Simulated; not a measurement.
## SiTe2 monolayer (2H): phonon inputs changed

Aim: a phonon run on SiTe2 monolayer (2H) at the usual settings, then tests of other inputs against it.

Main program and level: unnamed code; DFT PBE, scalar-relativistic, plane waves, PAW.

## 1. Starting point

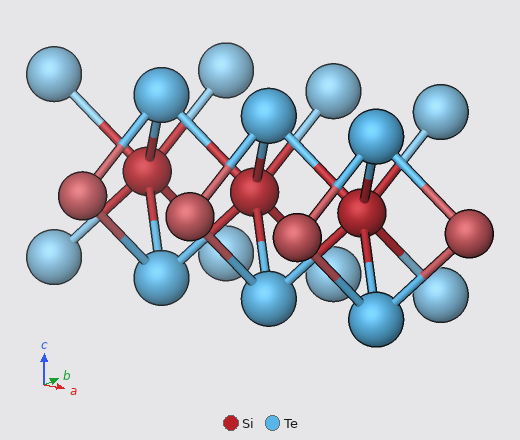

The cell as given, slightly off an axis (silicon red, tellurium blue). 3×1×1 cells are drawn. Some periodic images of atoms are drawn too.

The cell holds 3 atoms: 1 Si and 2 Te. Its edges and angles: a = 3.576 Å, b = 3.576 Å, c = 31.000 Å, α = 90.0°, β = 90.0°, γ = 120.0°. Vacuum lies along c.

## 2. Zone-centre response

The cell comes from relaxations at this level that are not shown. The zone centre comes first: it holds the modes that light can see, as far as symmetry allows. No field response is asked, since the mesh shows no gap.

File input.yaml:

```yaml
crystal:
  lattice:
    - [3.5762800656, 0.0, 0.0]
    - [-1.7881400328, 3.0971493879, 0.0]
    - [0.0, 0.0, 31.0]
  atoms:
    - { symbol: Si, position: [0.3333333333, 0.6666666667, 0.3225806452] }
    - { symbol: Te, position: [0.6666666667, 0.3333333333, 0.3840501299] }
    - { symbol: Te, position: [0.6666666667, 0.3333333333, 0.2611111605] }
  periodic: [true, true, false]
kpoints:
  mp_grid: { grid: [18, 18, 1] }
hamiltonian:
  xc: pbe
scf:
  occupations: { method: methfessel_paxton, width: 0.15 }
output:
  eigenvalues: true
phonons:
  method: dfpt
```

Run with:

```
dft run input.yaml --threads 8 --pin off --max-ram 14336MiB --backend cpu --events-out ev --progress --plain --runs-dir out
```

Numbers of over 12 decimals in the logs are rounded to 6 here.

What it wrote:

```text
Warning: crystal.symmetry: narrowed to the stabiliser of the run's FFT grids — unitary ops 12 → 6. A phonons.method: dfpt run fills in the rows of the dynamical matrix that it does not solve by its symmetry operations, which is exact only for operations that map its FFT grids onto themselves: filled in by any other, the frequencies could depend on the order in which like atoms are typed, or, by more than the grids' own error, on where the crystal sits among the grids' points. Excluded: 6 operations. The run can therefore solve more perturbations, solve them on more k-points, or both, and cost more. [rest of the remark cut]
Engine: dft, x86_64-unknown-linux-gnu
Pseudopotentials: kind: paw
Pseudopotential: Si, paw, valence charge 4, recommended cutoff 420 eV (normal), Si.paw
Pseudopotential: Te, paw, valence charge 16, recommended cutoff 420 eV (normal), Te.paw
Functional definition: PBE
  parameter kappa = 0.804
  parameter beta = 0.066725
  exchange = pbe_x(kappa = kappa, mu = beta*pi^2/3)
  correlation = pbe_c(beta = beta)
Crystal: 3 atoms, lattice volume = 343.364 Å³
Basis set: ecut = 420 eV, 6601 PW (Γ), exchange–correlation on 48×48×432 points (8 copies of the dense FFT grid, shifted against one another)
Bands: 22, of which v1, the nominal top of the filled ones, is band 18 counted from 1 (17 counted from 0)
Symmetry: 12 space group operations
k-points: 91 of 324 (irreducible under 2 space group operations, time reversal used)
Non-local potential: Si, projectors of the file, l = 0: 2, l = 1: 2, l = 2: 2
Non-local potential: Te, projectors of the file, l = 0: 2, l = 1: 2, l = 2: 2, l = 3: 2
PAW form: soft (Blöchl's): semilocal exchange-correlation on the pseudo side does not see the compensation charge
PAW one-centre angular grid: Si, 110 points (default); XC on 64 Gauss nodes
PAW one-centre angular grid: Te, 590 points (default); XC on 64 Gauss nodes
Initial density: superposition of atomic densities (neutral atoms: chi_scale 0, normalization atom), corrected by the library's trained network
Initial wavefunctions: pseudopotential atomic-orbital guess
Functional: x = pbe(κ = 0.804, μ = 0.219515), c = pbe(β = 0.066725)
SCF iter   1: F=—  HF=-14594.842286 eV  |F-HF|=—  |Δ(HF+E_count)|=         —  Δρ=1.46e-3  dr2=7.80e-3  ethr=1.77e-3  ⟨swp⟩=13.3  Hψ=14970  notcnv=0
preconditioner: auto → LDOS  [insulator: Δε(μ)=0.108 eV  Ē_g=7.934 eV  σ=0.150 eV  W_gap=0.51  n_scr=18 (ndim 8)  ℏωp=8.0 eV  f_vac=0.735  D(μ)=1.32/eV (n_scr^D=8)  ε∞_Penn≈2.0  β→1.0]
SCF iter   2: F=—  HF=-14594.842973 eV  |F-HF|=—  |Δ(HF+E_count)|=   6.87e-4  S|Δr|=    0.00e0  Δρ=4.58e-4  dr2=9.74e-4  ethr=2.17e-5  ⟨swp⟩=3.3  Hψ=5260  notcnv=0  defer=16
SCF iter   3: F=—  HF=-14594.843086 eV  |F-HF|=—  |Δ(HF+E_count)|=   1.12e-4  S|Δr|=    0.00e0  Δρ=3.29e-4  dr2=8.81e-4  ethr=2.71e-6  ⟨swp⟩=3.0  Hψ=4276  notcnv=0  defer=16
SCF iter   4: F=—  HF=-14594.842916 eV  |F-HF|=—  |Δ(HF+E_count)|=   1.70e-4  S|Δr|=    0.00e0  Δρ=1.38e-4  dr2=9.61e-5  ethr=2.45e-6  ⟨swp⟩=3.2  Hψ=4075  notcnv=0  defer=16
SCF iter   5: F=—  HF=-14594.842893 eV  |F-HF|=—  |Δ(HF+E_count)|=   2.32e-5  S|Δr|=    0.00e0  Δρ=2.28e-5  dr2=5.18e-6  ethr=2.67e-7  ⟨swp⟩=2.1  Hψ=3764  notcnv=0  defer=16
SCF iter   6: F=—  HF=-14594.842893 eV  |F-HF|=—  |Δ(HF+E_count)|=   5.47e-8  S|Δr|=    0.00e0  Δρ=7.35e-6  dr2=5.43e-7  ethr=1.44e-8  ⟨swp⟩=3.5  Hψ=4174  notcnv=0  defer=16
SCF iter   7: F=—  HF=-14594.842928 eV  |F-HF|=—  |Δ(HF+E_count)|=   3.49e-5  S|Δr|=    0.00e0  Δρ=1.11e-6  dr2=5.72e-9  ethr=1.51e-9  ⟨swp⟩=3.2  Hψ=4348  notcnv=0  defer=17
SCF iter   8: F=—  HF=-14594.842928 eV  |F-HF|=—  |Δ(HF+E_count)|=   1.66e-9  S|Δr|=    0.00e0  Δρ=3.89e-7  dr2=1.08e-9  ethr=1.59e-11  ⟨swp⟩=3.9  Hψ=4698  notcnv=0  defer=17
SCF iter   9: F=—  HF=-14594.842928 eV  |F-HF|=—  |Δ(HF+E_count)|=  5.71e-10  S|Δr|=    0.00e0  Δρ=7.75e-8  dr2=3.33e-11  ethr=2.99e-12  ⟨swp⟩=3.3  Hψ=4430  notcnv=0  defer=17
SCF iter  10: F=-14594.842928 eV  HF=-14594.842928 eV  |F-HF|=3.64e-11  |Δ(HF+E_count)|=  2.44e-10  S|Δr|=    0.00e0  Δρ=8.33e-9  dr2=5.09e-13  ethr=1.00e-12  ⟨swp⟩=15.7  Hψ=15683  notcnv=0
SCF 1 converged in 10 iterations: F = -14594.842928 eV  dr2 = 5.09e-13
  greatest PAW one-centre occupation: 0.998 electrons in one spin orbital (limit 2), on the Te atom at site 2 (counted from 0), in its partial waves of l = 2
DFPT response loops at Γ: preconditioner auto → none (partly filled bands, converged f_vac=0.735); β = 0.50; Broyden in place of MSR1
SCF converged after 10 iterations
Stability not checked: this state was not tested for a lower state beside it, because cold or Methfessel-Paxton smearing, or corrected tetrahedra, fill the levels in a way that the test cannot read (fill_not_monotonic; see scf.lower_state_search)
Free energy (F): -14594.842928 eV
Harris-Foulkes:  -14594.842928 eV  (|F-HF|=3.64e-11)
Internal energy: -14594.846073 eV  (E = F + TS)
E sigma→0 (E₀):  -14594.843714 eV
Entropy (-TS):   0.003145 eV (1.048 meV/atom)
Fermi energy:    -4.857937 eV
--- Per-component energies (eV) ---
  E_band       = -991.265790
  E_kinetic    = 399.385951
  E_local      = -61845.673511  (includes V_loc(G=0)·N_el)
  E_nonlocal   = -595.133191
  E_hartree    = 31032.861715
  E_xc         = -303.067604
  E_vxc        = -253.994184  (∫ρ·V_xc dr)
  E_paw        = -9836.579680  (= ΣΔE_a)
  E_vpaw       = -761.573842  (= ΣTr[D̂ρ^β])
  E_aug_tail   = -0.000369  (compensation charges beyond the density's cutoff)
  E_ewald      = 26553.360616
  E_smearing   = 0.003145  (= −TS)
  E_closure    = -0.000000  (closes the sum)
  Σ components = -14594.842928   (vs F -14594.842928, Δ=0.00e0)
--- Band table (eV; the first three rows and the last of 91) ---
  k-point 0: bands = [... 14 lower, -4.2918, -4.2918, -3.6414, -3.1358, -3.1358, -1.2869, -1.2869, -0.8369]
  k-point 1: bands = [... 14 lower, -4.8685, -4.4107, -3.5145, -3.3692, -3.2146, -1.4295 (-1.4295°), -1.1786, -0.7353]
  k-point 2: bands = [... 14 lower, -5.8422, -4.7063, -4.3697, -3.4267, -3.1790, -1.7691 (-1.7691°), -0.9348, -0.5453]
  k-point 90: bands = [... 14 lower, -8.8100, -8.4970, -6.9841, -5.6675, -4.9598, -2.9470, -0.9377, -0.3650]
  ° read free of the cell's end (the report's vacuum.weakly_bound_levels)
--- Phonons (Γ-DFPT): 6 representative perturbations + reference, on 91 of 324 k-points (Σ response iterations 22) ---
  ASR residual: 2.315e-5 → 0.000e0 eV/Å²; symmetrization residual: 6.298e-6 eV/Å²
  The last average, over the group as it would stand without the narrowing to the FFT grids, took up to 2.043e-6 eV/Å² of the zone centre's force constants
  ASR residual per site (eV/Å²): 2.32e-5 1.22e-5 1.01e-5
  Γ frequencies (cm⁻¹): 0.00 0.00 0.00 58.02 58.02 127.98 160.77 160.77 162.73
  non-analytic LO–TO correction: not included (Born effective charges unavailable; polar crystals: no LO–TO splitting at Γ)
```

It took 34 s on 8 threads of Intel Xeon 6975P-C (Granite Rapids), shared host; peak memory 2.7 GiB; 4 min of CPU time.

This step gave:

| Quantity | Value |
| --- | --- |
| gap on the k-mesh | 0 eV |
| sum-rule residual before enforcement | 2.32e-5 eV/Å² |
| point group | -6m2 |
| area per atom | 3.692 Å² |
| highest optical mode at the zone centre (no LO-TO term) | 162.7 cm⁻¹ |
| lowest optical zone-centre mode | 58.02 cm⁻¹ |

Patterns of degenerate modes are one choice out of their space. The modes at Γ (shares of kinetic energy by element, %):

```csv
mode,frequency (cm⁻¹),symmetry,Si %,Te %
1,0.0,acoustic,10,90
2,0.0,acoustic,10,90
3,0.0,acoustic,10,90
4,58.0,E'',0,100
5,58.0,E'',0,100
6,128.0,A1',0,100
7,160.8,E',90,10
8,160.8,E',90,10
9,162.7,A2'',90,10
```

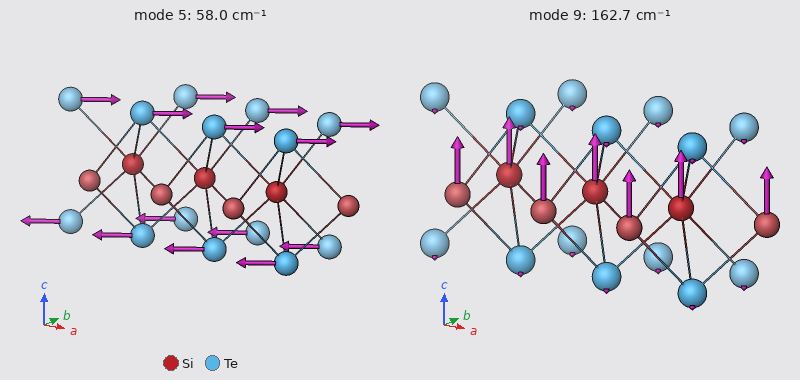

Displacement patterns of modes 5 and 9 at Γ; arrows are exaggerated. 3×1×1 cells are drawn. Some periodic images of atoms are drawn too.

Before it was imposed, the acoustic sum rule was missed by 2.3e-5 eV/Å². Small misses are needed for a sound result but don't prove that mesh and cutoff are converged. The lowest optical mode is real, 58.0 cm⁻¹.

## 3. Phonons on a q mesh

Stability and thermal properties need the whole zone. Linear response on a 6×6×1 q mesh gives force constants as far as a supercell of that size would.

Changes to input.yaml since step 2:

```diff
@@ -20 +20,10 @@
   method: dfpt
+  qmesh: [6, 6, 1]
+  temperatures: { t_max: 1000, t_step: 50 }
+  qpath:
+    path:
+      - [0.0, 0.0, 0.0]
+      - [0.5, 0.0, 0.0]
+      - [0.33333333, 0.33333333, 0.0]
+      - [0.0, 0.0, 0.0]
+    npoints: 10
```

What it wrote:

```text
[...]
Crystal: 3 atoms, lattice volume = 343.364 Å³
Basis set: ecut = 420 eV, 6601 PW (Γ), exchange–correlation on 48×48×432 points (8 copies of the dense FFT grid, shifted against one another)
Bands: 22, of which v1, the nominal top of the filled ones, is band 18 counted from 1 (17 counted from 0)
Symmetry: 12 space group operations
k-points: 37 of 324 (irreducible under 6 space group operations, time reversal used)
[...]
SCF iter   1: F=—  HF=-14594.842587 eV  |F-HF|=—  |Δ(HF+E_count)|=         —  Δρ=1.46e-3  dr2=7.64e-3  ethr=1.77e-3  ⟨swp⟩=13.1  Hψ=6052  notcnv=0
[...]
SCF iter  10: F=-14594.842928 eV  HF=-14594.842928 eV  |F-HF|=3.64e-11  |Δ(HF+E_count)|=  2.91e-11  S|Δr|=    0.00e0  Δρ=1.28e-8  dr2=2.15e-12  ethr=1.00e-12  ⟨swp⟩=16.4  Hψ=6460  notcnv=0
SCF 1 converged in 10 iterations: F = -14594.842928 eV  dr2 = 2.15e-12
[...]
phonons: the bands overlap, so this run is a metal and interpolates without the dipole-dipole term. If the crystal is really an insulator or semiconductor, its LO-TO splitting is missing
NSCF: frozen V_eff on 37 k-points
[...]
DFPT response loops at q = (0, 0, 0) (fractional): preconditioner auto → none (partly filled bands, converged f_vac=0.735); β = 0.50; Broyden in place of MSR1
[...]
SCF converged after 10 iterations
[...]
Free energy (F): -14594.842928 eV
[...]
Internal energy: -14594.846073 eV  (E = F + TS)
E sigma→0 (E₀):  -14594.843714 eV
Entropy (-TS):   0.003145 eV (1.048 meV/atom)
Fermi energy:    -4.857938 eV
[...]
--- Band table (eV; the first three rows and the last of 37) ---
  k-point 0: bands = [... 14 lower, -4.2918, -4.2918, -3.6414, -3.1358, -3.1358, -1.2869, -1.2869, -0.8369]
  k-point 1: bands = [... 14 lower, -4.8685, -4.4107, -3.5145, -3.3692, -3.2146, -1.4295 (-1.4295°), -1.1786, -0.7353]
  k-point 2: bands = [... 14 lower, -5.8422, -4.7063, -4.3697, -3.4267, -3.1790, -1.7691 (-1.7691°), -0.9348, -0.5453]
  k-point 36: bands = [... 14 lower, -9.2537, -8.2029, -8.0529, -5.3206, -5.2527, -3.8614, -1.2255, 0.4293]
  ° read free of the cell's end (the report's vacuum.weakly_bound_levels)
--- Phonons (Γ-DFPT): 6 representative perturbations + reference (Σ response iterations 24) ---
  ASR residual: 4.831e-5 → 0.000e0 eV/Å²; symmetrization residual: 1.715e-5 eV/Å²
[...]
ASR residual per site (eV/Å²): 4.83e-5 2.08e-5 1.98e-5
  Γ frequencies (cm⁻¹): 0.00 0.00 0.00 58.02 58.02 127.98 160.77 160.77 162.73
--- Phonons (arbitrary-q DFPT): 7 irreducible q on the 6×6×1 mesh ---
  q = [0.0000, 0.0000, 0.0000] (star 1, of the zone-centre solve; hermiticity 7.69e-6, symmetrization 3.10e-11, taken by the last average 1.49e-7): -0.00 0.00 0.00 58.02 58.02 127.98 160.77 160.77 162.73
  q = [0.0000, 0.1667, 0.0000] (star 6, 9 solved perturbations on 171 of 324 k-point pairs; hermiticity 6.52e-6, symmetrization 1.63e-8, taken by the last average 8.48e-7): -18.15 28.96 49.07 54.30 61.45 110.54 157.96 165.61 176.90
[...]
q = [0.1667, 0.1667, 0.0000] (star 6, 6 solved perturbations in 1485 linear systems a pass and spin channel, the states on 324 of 324 k-point pairs; hermiticity 1.62e-6, symmetrization 3.26e-10, taken by the last average 4.41e-7): -19.96 43.11 62.29 70.16 73.87 105.15 162.58 177.15 214.52
[...]
sum rule: each row above includes the acoustic sum rule's correction from the zone centre's row sums; it moved no ω² by more than (0.68 cm⁻¹)²
  mesh force constants: q→R imaginary residual 1.51e-16; ASR residual 4.831e-5 → 0.000e0 eV/Å²; symmetrization residual 4.441e-15 eV/Å²
  interpolated dispersion: 31 rows × 9 modes
  density of states and harmonic sums: on the 24×24×1 q-mesh, interpolated from the force constants of a 6×6×1 supercell (no non-analytic term)
  largest difference from the sums on the solved wave vectors: F 1.76e-2 eV, S 2.12e-5 and C_V 3.60e-6 eV/K
  zero-point energy: 0.055371 eV/cell   skipped modes (ω ≤ 0): 31, of them read as no rigid motion or as one in doubt: 28 (4.531e-1 modes/cell left out, lowest -27.76 cm⁻¹)   left out of the sums: 5.09e-2 of the cell's modes: C_V's classical limit lies that fraction below 3 k_B per atom; for a crystal, a wire or a layer, F and S can be off by more, and a phonons.interpolated_qmesh denser along its periods is the remedy for the sampling
```

Wall time 7.3 min (8 threads); peak memory 5.2 GiB.

Numbers from this step:

| Property | Result |
| --- | --- |
| sum-rule residual before enforcement | 4.83e-5 eV/Å² |
| lowest frequency on the path | -27.76 cm⁻¹ |
| highest frequency on the path or at a solved wavevector | 247 cm⁻¹ |
| lowest mode on the q mesh (acoustic modes at Γ apart) | -27.76 cm⁻¹ |

Frequencies (cm⁻¹) solved at each irreducible wavevector; negative means imaginary. Frequencies by wavevector, by row:

```csv
q in reciprocal lattice units,star,mode 1,mode 2,mode 3,mode 4,mode 5,mode 6,mode 7,mode 8,mode 9
0 0 0,1,0,0,0,58,58,128,160.8,160.8,162.7
0 0.1667 0,6,-18.1,29,49.1,54.3,61.5,110.5,158,165.6,176.9
0 0.3333 0,6,7.3,42.6,65.4,67.2,76.7,99.8,102.5,172.9,222.5
0 -0.5 0,3,-27.8,45.3,68.3,74.2,87,89.5,112.8,179.6,247
0.1667 0.1667 0,6,-20,43.1,62.3,70.2,73.9,105.2,162.6,177.2,214.5
0.1667 0.3333 0,12,20.9,48.6,49.9,75.8,86,101.1,139.6,184,235.2
0.3333 0.3333 0,2,38.9,54.8,68.4,70.8,99,101.6,127.4,194,246.2
```

Symmetry leaves 7 wavevectors to solve. The lowest mode among them, the acoustic zeros apart, lies at q = (0, -0.5, 0) and is imaginary, 27.8i cm⁻¹, so the energy falls along it.

## 4. Test: a path without a q mesh

The change under test: a path without a q mesh. Against the base run the input also has a cap on SCF iterations.

input.yaml, the sections that differ from step 3:

```yaml
scf:
  occupations: { method: methfessel_paxton, width: 0.15 }
  max_iter: 100
phonons:
  method: dfpt
  qpath: { path: [[0, 0, 0], [0.5, 0, 0]], npoints: 10 }
# crystal, kpoints, hamiltonian, output: as in step 3
```

What it wrote:

```text
Error: invalid value for `phonons.qpath`: set with method: dfpt but no qmesh — the dispersion is interpolated from the force constants that qmesh's solves give; without qmesh the run has at most the zone centre's force constants, and it interpolates nothing from them; set qmesh ([4, 4, 4], say), the mesh of wave vectors that is solved, alongside qpath
```

It took 0.02 s on 8 threads; peak memory 0.044 GiB.

The program refused the input before any cycle.

The program's message: “Error: invalid value for `phonons.qpath`: set with method: dfpt but no qmesh — the dispersion is interpolated from the force constants that qmesh's solves give; without qmesh the run has at most the z …”

The fault put into the input: a path without a q mesh.

## 5. Test: response accuracy low

The change under test: response accuracy low. The key sets when the response loops end. Against the base run the input also has a 2×2×1 q mesh.

input.yaml, the sections that differ from step 4:

```yaml
scf:
  occupations: { method: methfessel_paxton, width: 0.15 }
phonons:
  method: dfpt
  qmesh: [2, 2, 1]
  temperatures: { t_max: 1000, t_step: 50 }
  qpath:
    path:
      - [0.0, 0.0, 0.0]
      - [0.5, 0.0, 0.0]
      - [0.33333333, 0.33333333, 0.0]
      - [0.0, 0.0, 0.0]
    npoints: 10
  response_accuracy: low
# crystal, kpoints, hamiltonian, output: as in step 4
```

What it wrote:

```text
[...]
Crystal: 3 atoms, lattice volume = 343.364 Å³
Basis set: ecut = 420 eV, 6601 PW (Γ), exchange–correlation on 48×48×432 points (8 copies of the dense FFT grid, shifted against one another)
Bands: 22, of which v1, the nominal top of the filled ones, is band 18 counted from 1 (17 counted from 0)
Symmetry: 12 space group operations
k-points: 37 of 324 (irreducible under 6 space group operations, time reversal used)
[...]
SCF iter   1: F=—  HF=-14594.842587 eV  |F-HF|=—  |Δ(HF+E_count)|=         —  Δρ=1.46e-3  dr2=7.64e-3  ethr=1.77e-3  ⟨swp⟩=13.1  Hψ=6052  notcnv=0
[...]
SCF iter  10: F=-14594.842928 eV  HF=-14594.842928 eV  |F-HF|=3.64e-11  |Δ(HF+E_count)|=  2.91e-11  S|Δr|=    0.00e0  Δρ=1.28e-8  dr2=2.15e-12  ethr=1.00e-12  ⟨swp⟩=16.4  Hψ=6460  notcnv=0
SCF 1 converged in 10 iterations: F = -14594.842928 eV  dr2 = 2.15e-12
[...]
SCF converged after 10 iterations
[...]
Free energy (F): -14594.842928 eV
[...]
Internal energy: -14594.846073 eV  (E = F + TS)
E sigma→0 (E₀):  -14594.843714 eV
Entropy (-TS):   0.003145 eV (1.048 meV/atom)
Fermi energy:    -4.857938 eV
[...]
--- Band table (eV; the first three rows and the last of 37) ---
  k-point 0: bands = [... 14 lower, -4.2918, -4.2918, -3.6414, -3.1358, -3.1358, -1.2869, -1.2869, -0.8369]
  k-point 1: bands = [... 14 lower, -4.8685, -4.4107, -3.5145, -3.3692, -3.2146, -1.4295 (-1.4295°), -1.1786, -0.7353]
  k-point 2: bands = [... 14 lower, -5.8422, -4.7063, -4.3697, -3.4267, -3.1790, -1.7691 (-1.7691°), -0.9348, -0.5453]
  k-point 36: bands = [... 14 lower, -9.2537, -8.2029, -8.0529, -5.3206, -5.2527, -3.8614, -1.2255, 0.4293]
  ° read free of the cell's end (the report's vacuum.weakly_bound_levels)
[...]
ASR residual: 2.763e-4 → 0.000e0 eV/Å²; symmetrization residual: 1.431e-4 eV/Å²
[...]
ASR residual per site (eV/Å²): 2.76e-4 2.06e-4 1.89e-4
  Γ frequencies (cm⁻¹): 0.00 0.00 0.00 58.02 58.02 127.98 160.77 160.77 162.72
--- Phonons (arbitrary-q DFPT): 2 irreducible q on the 2×2×1 mesh ---
[...]
interpolated dispersion: 31 rows × 9 modes
[...]
```

The job ended after 58 s (8 threads; peak memory 2.3 GiB).

This step gave:

* sum-rule residual before enforcement: 2.76e-4 eV/Å²

Frequencies (cm⁻¹) solved at each irreducible wavevector; negative means imaginary. Frequencies by wavevector, by row:

```csv
q in reciprocal lattice units,star,mode 1,mode 2,mode 3,mode 4,mode 5,mode 6,mode 7,mode 8,mode 9
0 0 0,1,0,0,0,58,58,128,160.8,160.8,162.7
0 -0.5 0,3,-27.8,45.3,68.3,74.2,87,89.5,112.8,179.6,247
```

Patterns of degenerate modes are one choice out of their space. Modes at Γ, with each element's share of the kinetic energy:

```csv
mode,frequency (cm⁻¹),symmetry,Si %,Te %
1,0.0,acoustic,10,90
2,0.0,acoustic,10,90
3,0.0,acoustic,10,90
4,58.0,E'',0,100
5,58.0,E'',0,100
6,128.0,A1',0,100
7,160.8,E',90,10
8,160.8,E',90,10
9,162.7,A2'',90,10
```

With response accuracy low the modes at Γ move by less than 0.1 cm⁻¹.

[end of part 1 of 2]

[Logs are printed without paths, hosts, clocks, repeated set-up lines and the standing remarks that a program may print on its own settings, such as how far it seeks lower states.]

[Hosts, paths, dates, database ids (printed as entryN), source tags and the programs' standing remarks are cut or masked in the printed files.]
